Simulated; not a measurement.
# Is InNiW in the AlB2 type a stable metal?

Question: is the lattice of InNiW in the AlB2 type stable, and if so, what are its coupling constant and resistivity?

Program: an electronic-structure code. Level of theory: DFT PBEsol, scalar-relativistic, plane waves, PAW; PAW set soft_1. Results are calculated unless marked as measured.

The structure was built from a prototype and need not be the compound's stable phase.

## Step 1: The starting structure

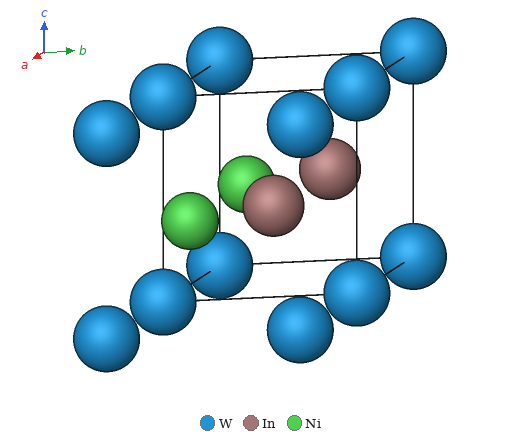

The cell as given, slightly off an axis (tungsten blue, indium brown, nickel green). 2×1×1 cells are drawn. Some periodic images of atoms are drawn too.

Coordinates:

```cif
data_structure
_symmetry_space_group_name_H-M 'P 1'
_symmetry_Int_Tables_number 1
_cell_length_a 3.8718
_cell_length_b 3.8719
_cell_length_c 4.0654
_cell_angle_alpha 90.000
_cell_angle_beta 90.000
_cell_angle_gamma 120.000
_cell_volume 52.78
loop_
_atom_site_label
_atom_site_type_symbol
_atom_site_fract_x
_atom_site_fract_y
_atom_site_fract_z
_atom_site_occupancy
W1 W 0.00000 0.00000 0.00000 1
In2 In 0.33333 0.66667 0.50000 1
Ni3 Ni 0.66667 0.33333 0.50000 1
```

## Step 2: Relaxing cell and atoms

The structure is brought to rest under this functional.

File input.yaml:

```yaml
crystal:
  lattice:
    - [3.87185, 0.0, 0.0]
    - [-1.93593, 3.35312, 0.0]
    - [0.0, 0.0, 4.06544]
  atoms:
    - { symbol: W, position: [0.0, 0.0, 0.0] }
    - { symbol: In, position: [0.33333333, 0.66666667, 0.5] }
    - { symbol: Ni, position: [0.66666667, 0.33333333, 0.5] }
kpoints:
  mp_grid: { grid: [9, 9, 8] }
hamiltonian:
  xc: pbesol
  pseudopotentials: { kind: paw, paw: { folder: soft_1 }, xc_functional: pbe }
scf:
  occupations: { method: gaussian, width: 0.1 }
output:
  forces: true
  stress: true
  eigenvalues: true
relax:
  adjacent_minimum: "off"
  f_tol: 0.005
  max_steps: 80
  cell: { stress_tol: 0.05 }
```

Started as:

```sh
> dft run input.yaml --threads 4 --pin off --max-ram 12288MiB --backend cpu --events-out ev --progress --plain --runs-dir out
```

Numbers of over 12 decimals in the logs are rounded to 6 here.

What it wrote:

```text
Engine: dft, x86_64-unknown-linux-gnu
Pseudopotentials: kind: paw
Pseudopotential: W, paw, valence charge 14, recommended cutoff 420 eV (normal), soft_1/W.paw
Pseudopotential: In, paw, valence charge 13, recommended cutoff 420 eV (normal), soft_1/In.paw
Pseudopotential: Ni, paw, valence charge 18, recommended cutoff 420 eV (normal), soft_1/Ni.paw
Functional definition: PBEsol
  exchange = pbesol_x
  correlation = pbesol_c
Crystal: 3 atoms, lattice volume = 52.781 Å³
Basis set: ecut = 420 eV, 1033 PW (Γ), exchange–correlation on 54×54×60 points (8 copies of the dense FFT grid, shifted against one another)
Bands: 27, of which v1, the nominal top of the filled ones, is band 23 counted from 1 (22 counted from 0)
Symmetry: 12 space group operations
Space group: P-6m2 (ITA 187), of the structure as read, at distance tolerance 3.8e-5 Å
k-points: 60 of 648 (time reversal used)
Non-local potential: W, projectors of the file, l = 0: 3, l = 1: 2, l = 2: 2, l = 3: 1
Non-local potential: In, projectors of the file, l = 0: 2, l = 1: 2, l = 2: 2, l = 3: 1
Non-local potential: Ni, projectors of the file, l = 0: 3, l = 1: 2, l = 2: 3, l = 3: 1
PAW form: soft (Blöchl's): semilocal exchange-correlation on the pseudo side does not see the compensation charge
PAW frozen core: W, regenerated for the run's functional, and the local potential with it (the file was generated under x = pbe(κ = 0.804, μ = 0.219515), c = pbe(β = 0.066725))
PAW frozen core: In, regenerated for the run's functional, and the local potential with it (the file was generated under x = pbe(κ = 0.804, μ = 0.219515), c = pbe(β = 0.066725))
PAW frozen core: Ni, regenerated for the run's functional, and the local potential with it (the file was generated under x = pbe(κ = 0.804, μ = 0.219515), c = pbe(β = 0.066725))
PAW one-centre angular grid: W, 590 points (default); XC on 64 Gauss nodes
PAW one-centre angular grid: In, 590 points (default); XC on 64 Gauss nodes
PAW one-centre angular grid: Ni, 590 points (default); XC on 64 Gauss nodes
Initial density: superposition of atomic densities (chi_scale 0.1, normalization cell, long waves kept (reshape's long-wave potential 0.00 eV rms))
Initial wavefunctions: pseudopotential atomic-orbital guess
Functional: x = pbesol(κ = 0.804, μ = 0.123457), c = pbesol(β = 0.046)
SCF iter   1: F=—  HF=-21590.899923 eV  |F-HF|=—  |Δ(HF+E_count)|=         —  Δρ=2.44e-1  dr2=4.28e1  ethr=3.10e-3  ⟨swp⟩=5.4  Hψ=6381  notcnv=0
preconditioner: auto → Kerker (q_TF=auto, 2.657 Å⁻¹)  [metal: Δε(μ)=0.054 eV  Ē_g=10.807 eV  σ=0.100 eV  W_gap=0.28  n_scr=20 (ndim 8)  ℏωp=27.5 eV  f_vac=0.000  D(μ)=1.17/eV (n_scr^D=8)]
SCF iter   2: F=—  HF=-21588.382692 eV  |F-HF|=—  |Δ(HF+E_count)|=    2.52e0  Δρ=4.36e-1  dr2=6.69e1  ethr=3.10e-3  ⟨swp⟩=4.0  Hψ=4483  notcnv=0  defer=11
SCF iter   3: F=—  HF=-21584.876011 eV  |F-HF|=—  |Δ(HF+E_count)|=    3.51e0  Δρ=6.72e-2  dr2=3.73e0  ethr=3.10e-3  ⟨swp⟩=3.2  Hψ=3926  notcnv=0
SCF iter   4: F=—  HF=-21584.478230 eV  |F-HF|=—  |Δ(HF+E_count)|=   3.98e-1  Δρ=2.07e-1  dr2=1.90e1  ethr=3.10e-3  ⟨swp⟩=3.1  Hψ=3100  notcnv=0  defer=5  recentre
SCF iter   5: F=—  HF=-21583.897611 eV  |F-HF|=—  |Δ(HF+E_count)|=   5.81e-1  Δρ=4.96e-2  dr2=1.13e0  ethr=3.10e-3  ⟨swp⟩=2.1  Hψ=2537  notcnv=0
SCF iter   6: F=—  HF=-21583.918483 eV  |F-HF|=—  |Δ(HF+E_count)|=   2.09e-2  Δρ=4.99e-2  dr2=1.24e0  ethr=2.52e-3  ⟨swp⟩=1.2  Hψ=1825  notcnv=0
SCF iter   7: F=—  HF=-21583.884829 eV  |F-HF|=—  |Δ(HF+E_count)|=   3.37e-2  Δρ=3.34e-2  dr2=6.17e-1  ethr=2.52e-3  ⟨swp⟩=1.4  Hψ=1648  notcnv=0
SCF iter   8: F=—  HF=-21583.848307 eV  |F-HF|=—  |Δ(HF+E_count)|=   3.65e-2  Δρ=4.98e-3  dr2=1.52e-2  ethr=1.37e-3  ⟨swp⟩=1.6  Hψ=1693  notcnv=0
SCF iter   9: F=—  HF=-21583.847971 eV  |F-HF|=—  |Δ(HF+E_count)|=   3.35e-4  Δρ=4.49e-3  dr2=1.15e-2  ethr=3.38e-5  ⟨swp⟩=1.0  Hψ=2028  notcnv=0
SCF iter  10: F=—  HF=-21583.847250 eV  |F-HF|=—  |Δ(HF+E_count)|=   7.22e-4  Δρ=1.27e-3  dr2=1.01e-3  ethr=2.55e-5  ⟨swp⟩=1.0  Hψ=1615  notcnv=0
SCF iter  11: F=—  HF=-21583.847164 eV  |F-HF|=—  |Δ(HF+E_count)|=   8.60e-5  Δρ=8.93e-5  dr2=3.77e-6  ethr=2.24e-6  ⟨swp⟩=1.2  Hψ=1631  notcnv=0
SCF iter  12: F=—  HF=-21583.847162 eV  |F-HF|=—  |Δ(HF+E_count)|=   1.76e-6  Δρ=1.19e-4  dr2=6.69e-6  ethr=8.38e-9  ⟨swp⟩=2.0  Hψ=2190  notcnv=0
SCF iter  13: F=-21583.847162 eV  HF=-21583.847162 eV  |F-HF|=4.38e-8  |Δ(HF+E_count)|=   3.67e-7  Δρ=1.00e-5  dr2=6.15e-8  ethr=2.22e-10  ⟨swp⟩=4.2  Hψ=6713  notcnv=0
SCF 1 converged in 13 iterations: F = -21583.847162 eV  dr2 = 6.15e-8
  greatest PAW one-centre occupation: 1.001 electrons in one spin orbital (limit 2), on the Ni atom at site 2 (counted from 0), in its partial waves of l = 1
relax step   1: F+E_penalty+E_count = -21583.84716159 eV  Δ(F+E_penalty+E_count) = +0.000e0 eV  max|allowed force component| = 1.049e-16 eV/Å  Δτ_max = 0.0000 Å  P = -2.401 GPa  Ω = 52.781 Å³  (13 SCF iters, dr2 threshold 1.00e-7 eV, accepted)
Crystal: 3 atoms, lattice volume = 51.452 Å³
Initial density: handed on by an earlier stage of this run
Initial wavefunctions: those handed on with the density
iter 1 solved again at ethr=4.85e-5 eV; its pass at ethr=3.10e-3 eV (dr2=2.18e-2 eV) is discarded
SCF iter   1: F=—  HF=-21584.368660 eV  |F-HF|=—  |Δ(HF+E_count)|=         —  Δρ=8.21e-3  dr2=2.16e-2  ethr=4.85e-5  ⟨swp⟩=2.0  Hψ=10045  notcnv=0
preconditioner: auto → Kerker (q_TF=auto, 2.668 Å⁻¹)  [metal: Δε(μ)=0.022 eV  Ē_g=8.657 eV  σ=0.100 eV  W_gap=0.12  n_scr=20 (ndim 8)  ℏωp=27.9 eV  f_vac=0.000  D(μ)=2.68/eV (n_scr^D=20)]
SCF iter   2: F=—  HF=-21584.367011 eV  |F-HF|=—  |Δ(HF+E_count)|=   1.65e-3  Δρ=3.32e-3  dr2=3.80e-3  ethr=4.79e-5  ⟨swp⟩=1.6  Hψ=1697  notcnv=0
SCF iter   3: F=—  HF=-21584.366546 eV  |F-HF|=—  |Δ(HF+E_count)|=   4.65e-4  Δρ=1.06e-3  dr2=5.16e-4  ethr=8.45e-6  ⟨swp⟩=1.9  Hψ=1930  notcnv=0
SCF iter   4: F=—  HF=-21584.366505 eV  |F-HF|=—  |Δ(HF+E_count)|=   4.12e-5  Δρ=3.71e-4  dr2=5.55e-5  ethr=1.15e-6  ⟨swp⟩=2.0  Hψ=2439  notcnv=0
SCF iter   5: F=—  HF=-21584.366518 eV  |F-HF|=—  |Δ(HF+E_count)|=   1.39e-5  Δρ=9.38e-5  dr2=4.85e-6  ethr=1.23e-7  ⟨swp⟩=2.5  Hψ=2593  notcnv=0
SCF iter   6: F=—  HF=-21584.366517 eV  |F-HF|=—  |Δ(HF+E_count)|=   1.30e-6  Δρ=2.58e-5  dr2=5.65e-7  ethr=1.08e-8  ⟨swp⟩=2.2  Hψ=2503  notcnv=0
SCF iter   7: F=-21584.366517 eV  HF=-21584.366517 eV  |F-HF|=4.69e-8  |Δ(HF+E_count)|=   1.08e-7  Δρ=9.10e-6  dr2=7.51e-8  ethr=6.67e-10  ⟨swp⟩=6.7  Hψ=7624  notcnv=0
SCF 2 converged in 7 iterations: F = -21584.366517 eV  dr2 = 7.51e-8
[...]
relax step   5: F+E_penalty+E_count = -21585.80915223 eV  Δ(F+E_penalty+E_count) = -4.768e-1 eV  max|allowed force component| = 9.252e-17 eV/Å  Δτ_max = 0.0000 Å  P = +0.418 GPa  Ω = 47.225 Å³  energy of the carried Pulay correction = +1.671e-3 eV  (7 SCF iters, dr2 threshold 3.00e-7 eV, accepted)
relax step   6: F+E_penalty+E_count = -21586.26962357 eV  Δ(F+E_penalty+E_count) = -4.605e-1 eV  max|allowed force component| = 9.869e-17 eV/Å  Δτ_max = 0.0000 Å  P = +0.622 GPa  Ω = 46.248 Å³  energy of the carried Pulay correction = +1.991e-3 eV  (8 SCF iters, dr2 threshold 3.00e-7 eV, accepted)
relax step   7: F+E_penalty+E_count = -21586.53767681 eV  Δ(F+E_penalty+E_count) = -2.681e-1 eV  max|allowed force component| = 1.511e-16 eV/Å  Δτ_max = 0.0000 Å  P = +4.570 GPa  Ω = 44.864 Å³  energy of the carried Pulay correction = +2.443e-3 eV  (7 SCF iters, dr2 threshold 3.00e-7 eV, accepted)
relax step   8: F+E_penalty+E_count = -21586.61004729 eV  Δ(F+E_penalty+E_count) = -7.237e-2 eV  max|allowed force component| = 8.943e-17 eV/Å  Δτ_max = 0.0000 Å  P = +2.155 GPa  Ω = 45.211 Å³  energy of the carried Pulay correction = +2.349e-3 eV  (8 SCF iters, dr2 threshold 3.00e-7 eV, accepted)
relax step   9: F+E_penalty+E_count = -21586.61284882 eV  Δ(F+E_penalty+E_count) = -2.802e-3 eV  max|allowed force component| = 1.049e-16 eV/Å  Δτ_max = 0.0000 Å  P = -0.893 GPa  Ω = 45.892 Å³  energy of the carried Pulay correction = +2.135e-3 eV  (6 SCF iters, dr2 threshold 3.00e-7 eV, accepted)
relax step  10: F+E_penalty+E_count = -21586.61358566 eV  Δ(F+E_penalty+E_count) = -7.368e-4 eV  max|allowed force component| = 1.357e-16 eV/Å  Δτ_max = 0.0000 Å  P = +0.004 GPa  Ω = 45.686 Å³  energy of the carried Pulay correction = +2.200e-3 eV  (6 SCF iters, dr2 threshold 3.00e-7 eV, accepted)
relax step  11: F+E_penalty+E_count = -21586.62544602 eV  Δ(F+E_penalty+E_count) = -1.186e-2 eV  max|allowed force component| = 1.496e-16 eV/Å  Δτ_max = 0.0000 Å  P = +0.553 GPa  Ω = 45.686 Å³  stress off target by 8.43e-1 GPa  SCF on the basis re-selected at this cell (its energy is not comparable with the rows above)  (7 SCF iters)
relax step  12: F+E_penalty+E_count = -21586.62598348 eV  Δ(F+E_penalty+E_count) = -5.375e-4 eV  max|allowed force component| = 7.864e-17 eV/Å  Δτ_max = 0.0000 Å  P = +0.026 GPa  Ω = 45.810 Å³  energy of the carried Pulay correction = -4.194e-5 eV  (6 SCF iters, dr2 threshold 3.00e-7 eV, accepted)
iter 1 solved again at ethr=6.56e-8 eV; its pass at ethr=3.10e-3 eV (dr2=2.95e-5 eV) is discarded
SCF iter   1: F=—  HF=-21586.626036 eV  |F-HF|=—  |Δ(HF+E_count)|=         —  Δρ=1.49e-4  dr2=2.12e-7  ethr=6.56e-8  ⟨swp⟩=3.0  Hψ=10749  notcnv=0
preconditioner: auto → none  [metal: Δε(μ)=0.010 eV  Ē_g=9.479 eV  σ=0.100 eV  W_gap=0.06  n_scr=8 (ndim 8)  ℏωp=29.5 eV  f_vac=0.000  D(μ)=3.57/eV (n_scr^D=44)]
SCF iter   2: F=—  HF=-21586.626035 eV  |F-HF|=—  |Δ(HF+E_count)|=   1.84e-6  Δρ=7.43e-5  dr2=5.29e-8  ethr=4.72e-10  ⟨swp⟩=1.2  Hψ=1699  notcnv=0
SCF iter   3: F=—  HF=-21586.626035 eV  |F-HF|=—  |Δ(HF+E_count)|=   3.32e-7  Δρ=8.39e-7  dr2=2.28e-10  ethr=1.18e-10  ⟨swp⟩=1.0  Hψ=1620  notcnv=0
iter 4 did not close the SCF: its close was put off for the readings that it lacked (scf_convergence_deferred on its scf_iter line)
SCF iter   4: F=-21586.626035 eV  HF=-21586.626035 eV  |F-HF|=2.55e-11  |Δ(HF+E_count)|=  1.09e-11  Δρ=3.07e-7  dr2=2.95e-11  ethr=1.00e-12  ⟨swp⟩=2.0  Hψ=2420  notcnv=0
iter 5 did not close the SCF: its close was put off for the readings that it lacked (scf_convergence_deferred on its scf_iter line)
SCF iter   5: F=-21586.626035 eV  HF=-21586.626035 eV  |F-HF|=7.28e-12  |Δ(HF+E_count)|=  7.28e-12  Δρ=6.70e-8  dr2=2.66e-12  ethr=1.00e-12  ⟨swp⟩=1.0  Hψ=1620  notcnv=0
iter 6 did not close the SCF: its close was put off for the readings that it lacked (scf_convergence_deferred on its scf_iter line)
SCF iter   6: F=-21586.626035 eV  HF=-21586.626035 eV  |F-HF|=3.64e-12  |Δ(HF+E_count)|=    0.00e0  Δρ=2.62e-8  dr2=2.01e-13  ethr=1.00e-12  ⟨swp⟩=1.0  Hψ=1620  notcnv=0
iter 7 did not close the SCF: its close was put off for the readings that it lacked (scf_convergence_deferred on its scf_iter line)
SCF iter   7: F=-21586.626035 eV  HF=-21586.626035 eV  |F-HF|=3.64e-12  |Δ(HF+E_count)|=  7.28e-12  Δρ=2.86e-9  dr2=1.19e-15  ethr=1.00e-12  ⟨swp⟩=1.0  Hψ=1620  notcnv=0
SCF iter   8: F=-21586.626035 eV  HF=-21586.626035 eV  |F-HF|=3.64e-12  |Δ(HF+E_count)|=  7.28e-12  Δρ=1.07e-9  dr2=2.89e-16  ethr=1.00e-12  ⟨swp⟩=2.3  Hψ=4855  notcnv=0
SCF 13 converged in 8 iterations: F = -21586.626035 eV  dr2 = 2.89e-16
relax step  13: F+E_penalty+E_count = -21586.62603493 eV  Δ(F+E_penalty+E_count) = -5.145e-5 eV  max|allowed force component| = 7.710e-17 eV/Å  Δτ_max = 0.0000 Å  P = +0.026 GPa  Ω = 45.810 Å³  stress off target by 3.05e-2 GPa  SCF on the basis re-selected at this cell (its energy is not comparable with the rows above)  (8 SCF iters)
basis re-selected at this cell: Δ(F+E_penalty+E_count) = -5.145e-5 eV, ΔP = -0.000 GPa vs the last step (what re-selecting the basis moved, of the pressure what is left beyond the Pulay correction that the steps carried, after the strain that the cell walked since its last selection, with what the two solves' SCF thresholds leave and, on support functions, any second-order correction that the steps lacked; it is no m [...]
SCF converged after 8 iterations
Free energy (F): -21586.626035 eV
Harris-Foulkes:  -21586.626035 eV  (|F-HF|=3.64e-12)
Internal energy: -21586.608171 eV  (E = F + TS)
E sigma→0 (E₀):  -21586.617103 eV
Entropy (-TS):   -0.017864 eV (-5.955 meV/atom)
Fermi energy:    18.093323 eV
--- Per-component energies (eV) ---
  E_band       = -350.618436
  E_kinetic    = 984.715235
  E_local      = -4644.283187  (includes V_loc(G=0)·N_el)
  E_nonlocal   = 190.778099
  E_hartree    = 2313.197390
  E_xc         = -520.852742
  E_vxc        = -467.647039  (∫ρ·V_xc dr)
  E_paw        = -14212.232265  (= ΣΔE_a)
  E_vpaw       = -1040.577474  (= ΣTr[D̂ρ^β])
  E_aug_tail   = 0.001152  (compensation charges beyond the density's cutoff)
  E_ewald      = -5698.586902
  E_core_change = 0.655050  (= ΣΔE_core)
  E_smearing   = -0.017864  (= −TS)
  E_closure    = 0.000000  (closes the sum)
  Σ components = -21586.626035   (vs F -21586.626035, Δ=0.00e0)
--- Forces (eV/Å), atoms counted from 1 ---
  atom   1  W      0.00000000    -0.00000000     0.00000000
  atom   2  In     0.00000000    -0.00000000     0.00000000
  atom   3  Ni    -0.00000000     0.00000000     0.00000000
  max |Σ_I F_I| component: 2.31e-17 eV/Å
--- Stress (GPa, compression-positive) ---
        0.023029       0.000000      -0.000000
        0.000000       0.023029       0.000000
       -0.000000       0.000000       0.030452
  P = ⅓ Tr σ = 0.0255 GPa (0.255 kbar)
--- Band table (eV; the first three rows and the last of 60) ---
  k-point 0: bands = [... 19 lower, 16.0830, 16.6751, 16.6751, 20.2705, 20.2705, 20.8220, 22.0125, 22.0125]
  k-point 1: bands = [... 19 lower, 16.3595, 16.8217, 16.8217, 19.3254, 19.3254, 20.9468, 23.1695, 23.1695]
  k-point 2: bands = [... 19 lower, 17.2929, 17.2929, 17.5216, 18.3589, 18.3589, 21.3383, 21.9681, 24.3321]
  k-point 59: bands = [... 19 lower, 16.2875, 16.7700, 17.6049, 17.7620, 19.4076, 20.6807, 20.7786, 21.7720]
--- Relaxed structure (11 steps of the walk, 11 accepted, 2 SCFs on fresh bases) ---
  F+E_penalty+E_count = -21586.62603493 eV   max|allowed force component| = 7.710e-17 eV/Å   (the final SCF, on the basis selected at the relaxed cell)
  cell:  # Å, volume = 45.8096 Å³
    - [4.359931, 3.250652426974357e-6, 0.0]
    - [-2.179968, 3.775810, 0.0]
    - [0.0, 0.0, 2.782700]
  atoms:
    - { symbol: W, position: [0, 0, 0.0] }
    - { symbol: In, position: [0.333333, 0.666667, 0.500000] }
    - { symbol: Ni, position: [0.666667, 0.333333, 0.500000] }
```

The job ended after 46 s (4 threads of Intel Xeon Platinum 8375C at 2.90GHz (Ice Lake), shared host; peak memory 0.55 GiB).

This run has no spin polarisation, although Ni can carry a moment.

Step by step:

| step | energy less that of the first step (eV) | largest force component (eV/Å) | pressure (GPa) | volume (Å³) |
| --- | --- | --- | --- | --- |
| 1 | 0.0000 | 0.0000 | -2.40 | 52.78 |
| 2 | -0.5194 | 0.0000 | -2.41 | 51.45 |
| 3 | -1.0182 | 0.0000 | -2.54 | 50.24 |
| 4 | -1.4852 | 0.0000 | -1.29 | 48.72 |
| 5 | -1.9620 | 0.0000 | 0.42 | 47.23 |
| 6 | -2.4225 | 0.0000 | 0.62 | 46.25 |
| 7 | -2.6905 | 0.0000 | 4.57 | 44.86 |
| 8 | -2.7629 | 0.0000 | 2.16 | 45.21 |
| 9 | -2.7657 | 0.0000 | -0.89 | 45.89 |
| 10 | -2.7664 | 0.0000 | 0.00 | 45.69 |
| 11* | -2.7783 | 0.0000 | 0.55 | 45.69 |
| 12 | -2.7788 | 0.0000 | 0.03 | 45.81 |
| 13* | -2.7789 | 0.0000 | 0.03 | 45.81 |

Relaxation steps marked * repeat the geometry before them on a plane-wave basis chosen anew for their cell, so energy and pressure can jump there.

The run keeps the 12 symmetry operations that it works with, so distortions that break them were not tested.

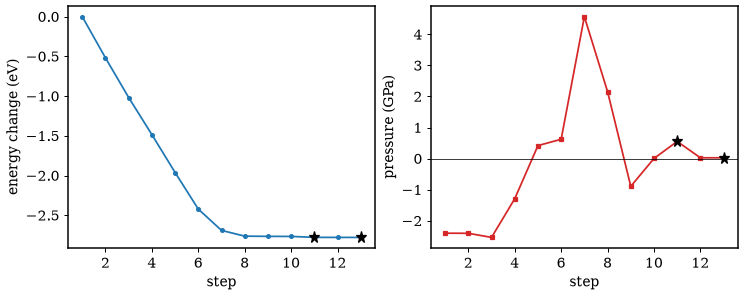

Energy and pressure along the relaxation. Stars mark steps on a basis chosen anew.

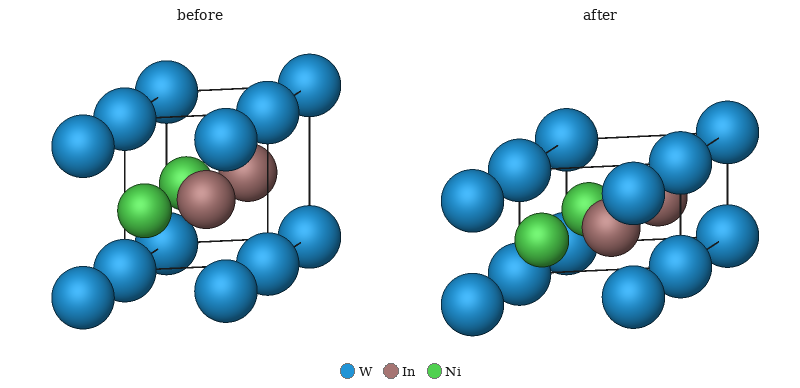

The structure before and after the relaxation, drawn at the same scale.

| cell as run | before | after | change |
| --- | --- | --- | --- |
| a (Å) | 3.872 | 4.360 | +12.6 % |
| b (Å) | 3.872 | 4.360 | +12.6 % |
| c (Å) | 4.065 | 2.783 | -31.6 % |
| volume (Å³/atom) | 17.59 | 15.27 | -13.2 % |

The relaxed structure:

```
W In Ni
1.0
     4.35993    0.00000    0.00000
    -2.17997    3.77581    0.00000
     0.00000    0.00000    2.78270
W In Ni
1 1 1
Direct
  0.00000 0.00000 0.00000
  0.33333 0.66667 0.50000
  0.66667 0.33333 0.50000
```

Numbers from this step:

* pressure: 0.02550 GPa
* volume per atom: 15.27 Å³/atom
* metallic on mesh: yes
* gap on the k-mesh: 0 eV

The largest force is now zero by symmetry and the largest stress component 0.030 GPa.

## Step 3: Relaxing cell and atoms

The cell moved far, so the relaxation is started again from the new cell to confirm it.

input.yaml, the sections that differ from step 2:

```yaml
crystal:
  lattice:
    - [4.3599313651, 3.2507e-06, 0.0]
    - [-2.1799684977, 3.7758096956, 0.0]
    - [0.0, 0.0, 2.7827004264]
  atoms:
    - { symbol: W, position: [0.0, 0.0, 0.0] }
    - { symbol: In, position: [0.3333333333, 0.6666666667, 0.5] }
    - { symbol: Ni, position: [0.6666666667, 0.3333333333, 0.5] }
kpoints:
  mp_grid: { grid: [9, 9, 10] }
# hamiltonian, scf, output, relax: as in step 2
```

What it wrote:

```text
[the first part of the log is left out]
  E_paw        = -14212.171152  (= ΣΔE_a)
  E_vpaw       = -1040.472225  (= ΣTr[D̂ρ^β])
  E_aug_tail   = 0.001153  (compensation charges beyond the density's cutoff)
  E_ewald      = -5698.235389
  E_core_change = 0.655050  (= ΣΔE_core)
  E_smearing   = -0.024289  (= −TS)
  E_closure    = 0.000000  (closes the sum)
  Σ components = -21586.624299   (vs F -21586.624299, Δ=0.00e0)
[...]
--- Stress (GPa, compression-positive) ---
       -0.001333      -0.000000       0.000000
       -0.000000      -0.001333       0.000000
        0.000000       0.000000      -0.013257
  P = ⅓ Tr σ = -0.0053 GPa (-0.053 kbar)
--- Band table (eV; the first three rows and the last of 72) ---
[...]
--- Relaxed structure (2 steps of the walk, 2 accepted, 1 SCFs on fresh bases) ---
[...]
cell:  # Å, volume = 45.8198 Å³
    - [4.361189, 3.251614925518669e-6, 0]
    - [-2.180597, 3.776898, 0]
    - [0, 0, 2.781714]
  atoms:
    - { symbol: W, position: [0, 0, 0] }
    - { symbol: In, position: [0.333333, 0.666667, 0.5] }
    - { symbol: Ni, position: [0.666667, 0.333333, 0.5] }
```

Wall time 8.3 s (4 threads); peak memory 0.54 GiB; 31 s of CPU time.

Little changed from the start: no atom moved by 0.005 Å and no cell edge by 0.1 %.

This step gave:

```
pressure : -0.005308 GPa
```

The largest force is now zero by symmetry and the largest stress component 0.013 GPa.

(Continued in part 2 of 3.)

[Logs are printed without paths, hosts, clocks, repeated set-up lines and the standing remarks that a program may print on its own settings, such as how far it seeks lower states.]

[Hosts, paths, dates, database ids (printed as entryN), source tags and the programs' standing remarks are cut or masked in the printed files.]
